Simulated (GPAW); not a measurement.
# Electron bands of CaI₂

A single layer of CaI₂ with a hexagonal cell, 3.8 Å from its lowest to its highest nuclei, a = 4.211 Å in the plane. The bands below were computed with LDA in GPAW (a plane-wave cutoff of 450 eV). Dots are the computed points. Zero is the top of the valence band.

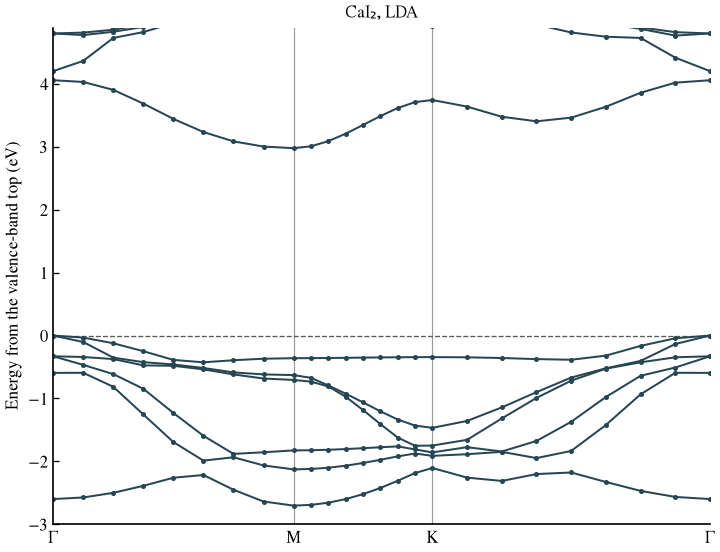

## Questions

1. Where on the path does the valence band peak?
2. Where does the lowest empty state lie?
3. Is the gap on this path direct, and how large is it?

## Answers

1. At Γ.
2. At M.
3. Indirect, 2.98 eV; the smallest vertical gap is 3.34 eV.

Gaps from LDA tend to fall short of measured ones, often by a third or more. Spin–orbit coupling is left out.

Wall times in the study that this comes from, which may hold more runs than are used here (GPAW, LDA, CaI2, 3 atoms, cutoff 450 eV), all on 4 MPI ranks of Arm Neoverse V1, shared host:

| run | k-mesh | wall time |
| --- | --- | --- |
| SCF | 9×9×1 | 11 s |
| bands | – | 19 s |

Each time is that of one step. Some steps read the files of earlier runs, which need not all be listed here.
